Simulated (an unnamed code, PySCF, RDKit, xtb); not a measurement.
# Al2NH5O: a search for the lowest isomer, part 2 of 3

Only the formula Al2NH5O is given. Aim: find the structure of lowest free energy at 600 K, then its properties.

xtb, the unnamed code and PySCF; isolated molecules.

### 7 Are they minima? Harmonic frequencies

The lowest few in one piece go on as finalists. Harmonic vibrations at r2SCAN-D4/def2-SVP test each finalist and give the zero-point energy and the thermal terms. The first, c592b:

Contents of input.yaml:

```yaml
crystal:
  periodic: [false, false, false]
  atoms:
    - {symbol: Al, position_ang: [1.335019, 0.495439, 0.020328]}
    - {symbol: Al, position_ang: [0.439097, -2.730081, 0.615666]}
    - {symbol: "N", position_ang: [0.174799, 1.696580, -0.564710]}
    - {symbol: O, position_ang: [0.830231, -1.108194, 0.302690]}
    - {symbol: H, position_ang: [-0.808077, 1.537937, -0.763539]}
    - {symbol: H, position_ang: [0.407430, 2.666907, -0.753268]}
    - {symbol: H, position_ang: [-0.061145, -3.125987, 2.067954]}
    - {symbol: H, position_ang: [2.832707, 0.926244, 0.275656]}
    - {symbol: H, position_ang: [0.578231, -3.787104, -0.558879]}
basis:
  gaussian:
    orbitals: def2-SVP
hamiltonian:
  xc: {name: r2SCAN}
  dispersion: d4
scf:
  lower_state_search: "off"
phonons: {}
```

The run is started by

```
$ dft run input.yaml --threads 1 --pin off --max-ram 2610MiB --events-out events.jsonl --progress --plain --runs-dir runs
```

Output, shortened:

```text
Warning: RAYON_NUM_THREADS=1 ignored (pool sized by the plan → 1); use --threads N
Functional definition: r2SCAN
  name "r2SCAN"
[...]
991 factors; their error is unknown
[...]
mean field -16805.55868854 eV, -617.5928905871 hartree, gradient 1.8e-6 eV, S^2 0.000000; 0 other end points of the search recorded, 0 dependent functions left out
[...]
reference -16805.55870239 eV, -617.5928910958 hartree; 23, 23 occupied and 66, 66 virtual orbitals, 991 factors
[...]
Atom 7 at     2.832707     0.926244     0.275656 Å, force     0.000227     0.000120    -0.000203 eV/Å
Atom 8 at     0.578231    -3.787104    -0.558879 Å, force    -0.000069    -0.000272    -0.000319 eV/Å
Dipole moment:    -0.193261     0.249396    -0.110142 e Å
Vibrations: 70.05 74.63 81.16 230.24 374.78 414.74 504.05 518.11 580.15 587.35 636.61 735.73 809.59 850.37 1092.87 1525.91 1938.93 1942.58 1967.56 3586.27 3678.90 cm⁻¹, zero-point energy 1.376262 eV
Checks for a lower state left out: stability, starts, cluster_reference, orbital_swaps, neighbouring_geometries, increment
```

Wall time 2.5 min (1 thread of Arm Neoverse V1, shared host).

### 8 Zero-point energy and free-energy terms

At 600 K and 1 atm, ideal gas, rigid rotor and harmonic oscillator:

| label | SMILES | spin | point group | lowest mode (cm⁻¹) | zero-point (kcal/mol) | G − E (kcal/mol) |
| --- | --- | --- | --- | --- | --- | --- |
| c592b | [NH2][AlH][O][AlH2] | singlet | Cs | 70 | 31.7 | -17.4 |
| c978 | [NH]1[AlH][OH][AlH2]1 ‡ | singlet | Cs | 108 | 32.0 | -13.2 |
| c634b | [OH][AlH][NH][AlH2] | singlet | Cs | 68 | 31.4 | -16.4 |

‡ marks the bonded skeleton alone, with all bonds drawn single: no Lewis structure was assigned that passes a check against the bond lengths.

### 9 Last filter: a higher level

Each finalist gets a single point at CCSD(T)/def2-SVP + MP2/def2-TZVPP - MP2/def2-SVP.

c592b, CCSD(T)/def2-SVP:

Changes to input.yaml since step 7:

```diff
@@ -15,7 +15,4 @@
     orbitals: def2-SVP
-hamiltonian:
-  xc: {name: r2SCAN}
-  dispersion: d4
-scf:
-  lower_state_search: "off"
-phonons: {}
+correlation:
+  method: ccsd_t
+  frozen_orbitals: {O: 1, "N": 1, Al: 5, H: 0}
```

The run is started by

```
$ dft run input.yaml --threads 1 --pin off --max-ram 2610MiB --events-out events.jsonl --progress --plain --runs-dir runs
```

Output, shortened:

```text
Warning: RAYON_NUM_THREADS=1 ignored (pool sized by the plan → 1); use --threads N
Functional definition: HF
  name "HF"
[...]
845 factors; integrals over basis functions are off by at most 1.3e-3 eV
[...]
mean field -16760.78924484 eV, -615.9476438770 hartree, gradient 1.4e-6 eV, S^2 0.000000; 0 other end points of the search recorded, 0 dependent functions left out
12 core orbitals not correlated: weight in the atoms' cores, before any rotation towards them, 1.000 or more for the frozen orbitals, at most 0.000 for the correlated occupied ones
reference -16760.78924484 eV, -615.9476438770 hartree; 11, 11 occupied and 66, 66 virtual orbitals, 845 factors
second order -13.17970590 eV of doubles, -0.00000000 eV of singles
cycle   1  -13.64339275 eV  change   -4.6e-1 eV  update   9.9e-2
[...]
cycle   9  -14.15350952 eV  change   -9.5e-6 eV  update   2.1e-5
perturbative correction -0.30936351 eV, -0.0113688992 hartree
Total energy: -16775.25211788 eV, -616.4791446577 hartree
```

It took 5.4 s on 1 thread of Arm Neoverse V1, shared host.

### 10 c592b at MP2/def2-TZVPP

Changes to input.yaml since step 9:

```diff
@@ -13,6 +13,3 @@
 basis:
-  gaussian:
-    orbitals: def2-SVP
-correlation:
-  method: ccsd_t
-  frozen_orbitals: {O: 1, "N": 1, Al: 5, H: 0}
+  gaussian: {orbitals: def2-TZVPP}
+correlation: {method: mp2, frozen_orbitals: {O: 1, "N": 1, Al: 5, H: 0}}
```

The run is started by

```
$ dft run input.yaml --threads 1 --pin off --max-ram 2610MiB --events-out events.jsonl --progress --plain --runs-dir runs
```

Output, shortened:

```text
Warning: RAYON_NUM_THREADS=1 ignored (pool sized by the plan → 1); use --threads N
[... 2 set-up lines as earlier in the session ...]
[...]
1279 factors; integrals over basis functions are off by at most 1.2e-3 eV
[...]
mean field -16769.95626491 eV, -616.2845256507 hartree, gradient 1.3e-6 eV, S^2 0.000000; 0 other end points of the search recorded, 0 dependent functions left out
12 core orbitals not correlated: weight in the atoms' cores, before any rotation towards them, 1.000 or more for the frozen orbitals, at most 0.000 for the correlated occupied ones
reference -16769.95626491 eV, -616.2845256507 hartree; 11, 11 occupied and 193, 193 virtual orbitals, 1279 factors
second order -16.66716614 eV of doubles, -0.00000000 eV of singles
Total energy: -16786.62343105 eV, -616.8970327090 hartree
```

Run time: 6.3 s. Hardware: 1 thread of Arm Neoverse V1, shared host.

### 11 c978 at CCSD(T)/def2-SVP

Contents of input.yaml:

```yaml
crystal:
  periodic: [false, false, false]
  atoms:
    - {symbol: Al, position_ang: [0.254170, -1.394101, 1.066233]}
    - {symbol: Al, position_ang: [0.100132, 0.798305, -0.527912]}
    - {symbol: "N", position_ang: [1.278759, -0.604367, -0.100755]}
    - {symbol: O, position_ang: [-1.012735, -0.150083, 0.808698]}
    - {symbol: H, position_ang: [0.073208, -2.584934, 2.077582]}
    - {symbol: H, position_ang: [-1.892347, 0.046613, 1.142574]}
    - {symbol: H, position_ang: [2.204285, -0.791099, -0.466216]}
    - {symbol: H, position_ang: [0.410965, 2.246506, 0.078033]}
    - {symbol: H, position_ang: [-0.684757, 0.717091, -1.920167]}
basis:
  gaussian:
    orbitals: def2-SVP
correlation:
  method: ccsd_t
  frozen_orbitals: {O: 1, "N": 1, Al: 5, H: 0}
```

The run is started by

```
$ dft run input.yaml --threads 1 --pin off --max-ram 2610MiB --events-out events.jsonl --progress --plain --runs-dir runs
```

Output, shortened:

```text
Warning: RAYON_NUM_THREADS=1 ignored (pool sized by the plan → 1); use --threads N
[... 2 set-up lines as earlier in the session ...]
[...]
845 factors; integrals over basis functions are off by at most 1.1e-3 eV
[...]
mean field -16760.24068403 eV, -615.9274846389 hartree, gradient 1.6e-6 eV, S^2 0.000000; 0 other end points of the search recorded, 0 dependent functions left out
12 core orbitals not correlated: weight in the atoms' cores, before any rotation towards them, 1.000 or more for the frozen orbitals, at most 0.000 for the correlated occupied ones
reference -16760.24068403 eV, -615.9274846389 hartree; 11, 11 occupied and 66, 66 virtual orbitals, 845 factors
second order -13.38498585 eV of doubles, -0.00000000 eV of singles
cycle   1  -13.83746945 eV  change   -4.5e-1 eV  update   9.4e-2
[...]
cycle  10  -14.33195146 eV  change    3.3e-6 eV  update   9.3e-6
perturbative correction -0.34356410 eV, -0.0126257478 hartree
Total energy: -16774.91619959 eV, -616.4667998882 hartree
```

It took 5.4 s on 1 thread of Arm Neoverse V1, shared host.

### 12 Putting it together

Energies in kcal/mol from c592b; G adds the thermal terms to the CCSD(T)/def2-SVP + MP2/def2-TZVPP - MP2/def2-SVP energy.

| label | SMILES | spin | r2SCAN-D4/def2-SVP, relaxed | HF/def2-SVP | MP2/def2-SVP | CCSD(T)/def2-SVP + MP2/def2-TZVPP - MP2/def2-SVP | G | share at equilibrium | T1 |
| --- | --- | --- | --- | --- | --- | --- | --- | --- | --- |
| c592b | [NH2][AlH][O][AlH2] | singlet | 0.0 | 0.0 | 0.0 | 0.0 | 0.0 | 100.0 % | 0.015 |
| c978 | [NH]1[AlH][OH][AlH2]1 ‡ | singlet | 6.7 | 12.7 | 7.9 | 9.8 | 14.0 | < 0.1 % | 0.014 |
| c634b | [OH][AlH][NH][AlH2] | singlet | 15.1 | 17.7 | 15.7 | 14.5 | 15.5 | < 0.1 % | 0.015 |

‡ marks the bonded skeleton alone, with all bonds drawn single: no Lewis structure was assigned that passes a check against the bond lengths.

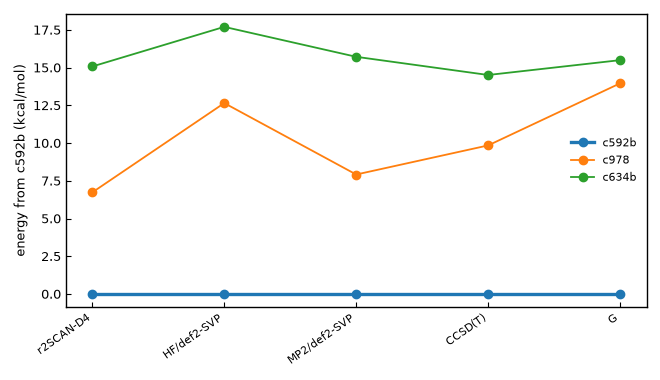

The finalists at each level, measured from c592b.

Lowest found: c592b, `[NH2][AlH][O][AlH2]`, a singlet of point group Cs. Bond lengths: Al1–N3 1.769 Å, Al1–O4 1.705 Å, Al2–O4 1.697 Å, N3–H5 1.015 Å, N3–H6 1.015 Å, Al2–H7 1.586 Å, Al1–H8 1.579 Å, Al2–H9 1.586 Å. Angles: N3–Al1–O4 119.9°, Al1–O4–Al2 176.0°, Al1–N3–H5 126.4°, Al1–N3–H6 124.0°, N3–Al1–H8 119.3°, O4–Al1–H8 120.7°, O4–Al2–H7 118.7°, O4–Al2–H9 118.7°, H5–N3–H6 109.6°, H7–Al2–H9 122.6°.

```xyz
9

Al    1.3350    0.4954    0.0203
Al    0.4391   -2.7301    0.6157
N     0.1748    1.6966   -0.5647
O     0.8302   -1.1082    0.3027
H    -0.8081    1.5379   -0.7635
H     0.4074    2.6669   -0.7533
H    -0.0611   -3.1260    2.0680
H     2.8327    0.9262    0.2757
H     0.5782   -3.7871   -0.5589
```

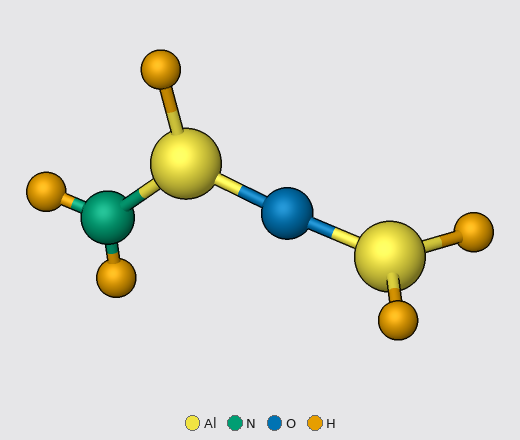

The lowest structure found, seen from a chosen angle (aluminium yellow, nitrogen teal, oxygen blue, hydrogen amber).

### 13 Density, orbitals and dipole (PBE0/def2-TZVPD)

Contents of input.yaml:

```yaml
crystal:
  periodic: [false, false, false]
  atoms:
    - symbol: Al
      position_ang: [1.335019, 0.495439, 0.020328]
    - symbol: Al
      position_ang: [0.439097, -2.730081, 0.615666]
    - symbol: "N"
      position_ang: [0.174799, 1.696580, -0.564710]
    - symbol: O
      position_ang: [0.830231, -1.108194, 0.302690]
    - symbol: H
      position_ang: [-0.808077, 1.537937, -0.763539]
    - symbol: H
      position_ang: [0.407430, 2.666907, -0.753268]
    - symbol: H
      position_ang: [-0.061145, -3.125987, 2.067954]
    - symbol: H
      position_ang: [2.832707, 0.926244, 0.275656]
    - symbol: H
      position_ang: [0.578231, -3.787104, -0.558879]
basis:
  gaussian:
    orbitals: def2-TZVPD
hamiltonian:
  xc: {name: PBE0}
output: {forces: true, orbitals: {seedname: orbitals}}
```

The run is started by

```
$ dft run input.yaml --threads 1 --pin off --max-ram 2610MiB --events-out events.jsonl --progress --plain --runs-dir runs
```

Output, shortened:

```text
Warning: RAYON_NUM_THREADS=1 ignored (pool sized by the plan → 1); use --threads N
Functional definition: PBE0
  name "PBE0"
[...]
1206 factors; their error is unknown
[...]
mean field -16807.66259566 eV, -617.6702077476 hartree, gradient 4.7e-5 eV, S^2 0.000000; 0 other end points of the search recorded, 0 dependent functions left out
[...]
reference -16807.66264216 eV, -617.6702094566 hartree; 23, 23 occupied and 185, 185 virtual orbitals, 1206 factors
[...]
Atom 4 at    -0.808077     1.537937    -0.763539 Å, force     0.351378     0.025314     0.079039 eV/Å
Atom 5 at     0.407430     2.666907    -0.753268 Å, force    -0.050810    -0.344008     0.074577 eV/Å
Atom 6 at    -0.061145    -3.125987     2.067954 Å, force     0.015906     0.014841    -0.038631 eV/Å
Atom 7 at     2.832707     0.926244     0.275656 Å, force    -0.043492    -0.013470    -0.007394 eV/Å
Atom 8 at     0.578231    -3.787104    -0.558879 Å, force    -0.000930     0.032393     0.030626 eV/Å
Dipole moment:    -0.140534     0.171286    -0.077614 e Å
```

Run time: 11 s. Hardware: 1 thread of Arm Neoverse V1, shared host.

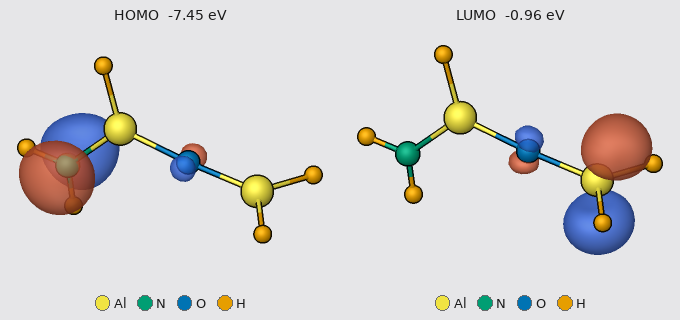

Frontier orbitals of this run, surfaces at ±0.2 Å^-3/2.

### 14 Frequencies after a tight-binding relaxation (GFN2-xTB)

Contents of start.xyz:

```xyz
9
c592b
Al     1.335019     0.495439     0.020328
Al     0.439097    -2.730081     0.615666
N      0.174799     1.696580    -0.564710
O      0.830231    -1.108194     0.302690
H     -0.808077     1.537937    -0.763539
H      0.407430     2.666907    -0.753268
H     -0.061145    -3.125987     2.067954
H      2.832707     0.926244     0.275656
H      0.578231    -3.787104    -0.558879
```

The run is started by

```
$ xtb start.xyz --gfn 2 --ohess tight
```

Output, shortened:

```text
[...]
         ::                     SUMMARY                     ::
         :::::::::::::::::::::::::::::::::::::::::::::::::::::
         :: total energy             -11.836343241642 Eh    ::
         :: gradient norm              0.000093062556 Eh/a0 ::
         :: HOMO-LUMO gap              4.423724671935 eV    ::
         ::.................................................::
         :: SCC energy               -11.937257282612 Eh    ::
         :: -> isotropic ES            0.087387445504 Eh    ::
         :: -> anisotropic ES          0.010687720594 Eh    ::
         :: -> anisotropic XC         -0.008411064296 Eh    ::
         :: -> dispersion             -0.003983206286 Eh    ::
         :: repulsion energy           0.100914040970 Eh    ::
         :: add. restraining           0.000000000000 Eh    ::
         :: total charge               0.000000000000 e     ::
         :::::::::::::::::::::::::::::::::::::::::::::::::::::
[...]
          | TOTAL ENERGY              -11.836343241642 Eh   |
          | TOTAL ENTHALPY            -11.780352511715 Eh   |
          | TOTAL FREE ENERGY         -11.821164523546 Eh   |
          | GRADIENT NORM               0.000093025918 Eh/α |
[...]
```

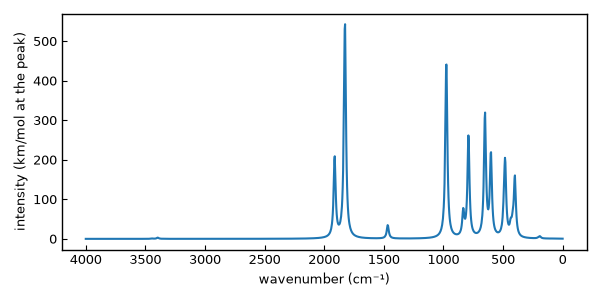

Harmonic infrared spectrum, unscaled, lines broadened by 10 cm⁻¹.

### 15 Electronic excitations (TD-CAM-B3LYP/def2-SVPD)

An in-house driver calls PySCF's response routines at TD-CAM-B3LYP/def2-SVPD; it has no typed input.

Output:

```text
coarse grid: 8496 points
cycle   1  E = -617.4231186368  dE = -2.165e-02  |g| = 9.425e-01  |ddm| = 7.194e+00
cycle   2  E = -617.1311815192  dE =  2.919e-01  |g| = 1.537e+00  |ddm| = 3.262e+00
cycle   3  E = -617.6039988542  dE = -4.728e-01  |g| = 1.194e-01  |ddm| = 1.566e+00
cycle   4  E = -617.6058410811  dE = -1.842e-03  |g| = 7.883e-02  |ddm| = 2.184e-01
cycle   5  E = -617.6071896587  dE = -1.349e-03  |g| = 4.593e-03  |ddm| = 8.716e-02
cycle   6  E = -617.6071979208  dE = -8.262e-06  |g| = 6.704e-04  |ddm| = 2.503e-02
final grid: 72840 points
cycle   7  E = -617.6982356946  dE = -8.557e-06  |g| = 2.629e-03  |ddm| = 3.860e-02
cycle   8  E = -617.6982346422  dE =  1.052e-06  |g| = 3.543e-03  |ddm| = 7.263e-03
cycle   9  E = -617.6982371667  dE = -2.525e-06  |g| = 2.179e-04  |ddm| = 3.158e-03
cycle  10  E = -617.6982371721  dE = -5.477e-09  |g| = 1.716e-04  |ddm| = 4.946e-04
cycle  11  E = -617.6982371779  dE = -5.758e-09  |g| = 1.162e-05  |ddm| = 2.125e-04
cycle  12  E = -617.6982371780  dE = -6.048e-11  |g| = 2.263e-06  |ddm| = 6.166e-05
converged SCF energy = -617.6982371780

Static polarisability (au): isotropic 64.340, principal 59.618 60.170 73.231

Singlet excitations
state   eV       nm        f      main configurations
  1   5.6720    218.6   0.00000   H-1->L 0.84, H->L 0.14
  2   6.2359    198.8   0.04861   H->L+1 0.81
  3   6.9209    179.1   0.00494   H->L 0.65, H-1->L 0.11, H-4->L 0.09
  4   6.9214    179.1   0.10096   H->L+2 0.92
  5   6.9910    177.3   0.01529   H-1->L+1 0.43, H->L+4 0.13, H->L+3 0.12
  6   7.2822    170.3   0.00001   H->L+3 0.24, H-1->L+1 0.24, H->L+4 0.16
  7   7.3756    168.1   0.07925   H-2->L 0.72, H-3->L 0.16
  8   7.5115    165.1   0.04606   H-2->L+2 0.92

Triplet excitations (Tamm-Dancoff, eV): 5.2248 5.8431 5.9399
```

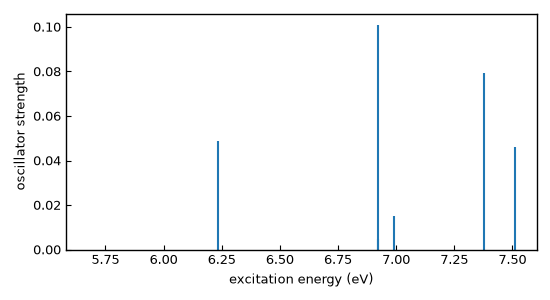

Vertical excitations as sticks.

The roots found:

| excited state | energy (eV) | strength |
| --- | --- | --- |
| 1 | 5.672 | 0.0000 |
| 2 | 6.236 | 0.0486 |
| 3 | 6.921 | 0.0049 |
| 4 | 6.921 | 0.1010 |
| 5 | 6.991 | 0.0153 |
| 6 | 7.282 | 0.0000 |
| 7 | 7.376 | 0.0793 |
| 8 | 7.511 | 0.0461 |

### 16 NMR shieldings (GIAO PBE0/pcSseg-1)

An in-house driver calls PySCF's response routines at GIAO PBE0/pcSseg-1; it has no typed input.

Output:

```text
coarse grid: 8496 points
cycle   1  E = -617.3471971098  dE =  4.586e-02  |g| = 9.870e-01  |ddm| = 2.736e+00
cycle   2  E = -616.7052950583  dE =  6.419e-01  |g| = 1.968e+00  |ddm| = 1.852e+00
cycle   3  E = -617.5236075794  dE = -8.183e-01  |g| = 2.197e-01  |ddm| = 1.453e+00
cycle   4  E = -617.5304567006  dE = -6.849e-03  |g| = 1.344e-01  |ddm| = 2.105e-01
cycle   5  E = -617.5341516617  dE = -3.695e-03  |g| = 9.926e-03  |ddm| = 8.033e-02
cycle   6  E = -617.5341753918  dE = -2.373e-05  |g| = 1.827e-03  |ddm| = 1.105e-02
cycle   7  E = -617.5341758883  dE = -4.966e-07  |g| = 2.253e-04  |ddm| = 1.459e-03
final grid: 72840 points
cycle   8  E = -617.5636235175  dE = -1.827e-06  |g| = 9.315e-03  |ddm| = 1.037e-02
cycle   9  E = -617.5635891596  dE =  3.436e-05  |g| = 1.639e-02  |ddm| = 1.381e-02
cycle  10  E = -617.5636394746  dE = -5.032e-05  |g| = 7.662e-04  |ddm| = 9.241e-03
cycle  11  E = -617.5636395841  dE = -1.095e-07  |g| = 1.844e-04  |ddm| = 5.622e-04
cycle  12  E = -617.5636395914  dE = -7.303e-09  |g| = 3.249e-05  |ddm| = 1.397e-04
cycle  13  E = -617.5636395916  dE = -1.880e-10  |g| = 7.193e-06  |ddm| = 2.900e-05
converged SCF energy = -617.5636395916

GIAO shielding tensors (ppm)
atom      isotropic    diamagn.    paramagn.     s11        s22        s33       span
  0 Al     426.593     795.464    -368.871    392.136    417.820    469.822     77.685
  1 Al     384.023     793.662    -409.639    328.522    378.677    444.872    116.350
  2 N      234.280     317.826     -83.547    203.402    222.526    276.911     73.510
  3 O      214.512     395.811    -181.299    143.970    220.899    278.668    134.698
  4 H       30.504      31.907      -1.404     24.010     26.212     41.289     17.279
  5 H       30.346      29.710       0.636     24.690     25.987     40.361     15.671
  6 H       26.593      28.112      -1.519     23.402     24.601     31.776      8.374
  7 H       27.086      28.061      -0.976     23.511     25.015     32.731      9.220
  8 H       26.592      27.969      -1.377     23.402     24.601     31.775      8.373
```

Isotropic shieldings (absolute, not shifts):

| atoms | shielding (ppm) |
| --- | --- |
| Al1 | 426.6 |
| Al2 | 384.0 |
| N3 | 234.3 |
| O4 | 214.5 |
| H5 | 30.50 |
| H6 | 30.35 |
| H7 | 26.59 |
| H8 | 27.09 |
| H9 | 26.59 |

### 17 The cation at the same geometry (PBE0/def2-TZVPD)

Contents of input.yaml:

```yaml
crystal:
  periodic: [false, false, false]
  atoms:
    - {symbol: Al, position_ang: [1.335019, 0.495439, 0.020328]}
    - {symbol: Al, position_ang: [0.439097, -2.730081, 0.615666]}
    - {symbol: N, position_ang: [0.174799, 1.696580, -0.564710]}
    - {symbol: O, position_ang: [0.830231, -1.108194, 0.302690]}
    - {symbol: H, position_ang: [-0.808077, 1.537937, -0.763539]}
    - {symbol: H, position_ang: [0.407430, 2.666907, -0.753268]}
    - {symbol: H, position_ang: [-0.061145, -3.125987, 2.067954]}
    - {symbol: H, position_ang: [2.832707, 0.926244, 0.275656]}
    - {symbol: H, position_ang: [0.578231, -3.787104, -0.558879]}
basis:
  gaussian:
    orbitals: def2-TZVPD
magnetization:
  spin_polarized: true
  initial_magnetization: 1
hamiltonian:
  xc: {name: PBE0}
total_charge: 1
```

The run is started by

```
$ dft run input.yaml --threads 1 --pin off --max-ram 2610MiB --events-out events.jsonl --progress --plain --runs-dir runs
```

Output, shortened:

```text
Warning: RAYON_NUM_THREADS=1 ignored (pool sized by the plan → 1); use --threads N
[... 2 set-up lines as earlier in the session ...]
[...]
1206 factors; their error is unknown
[...]
mean field -16798.24806732 eV, -617.3242302125 hartree, gradient 5.2e-5 eV, S^2 0.763271; 2 other end points of the search recorded, 0 dependent functions left out
reference -16798.24810727 eV, -617.3242316805 hartree; 23, 22 occupied and 185, 186 virtual orbitals, 1206 factors
Total energy: -16798.24810727 eV, -617.3242316805 hartree
```

Run time: 22 s. Hardware: 1 thread of Arm Neoverse V1, shared host; peak memory 0.58 GiB.

Difference from the parent: 9.41 eV.

(Continued in part 3 of 3.)
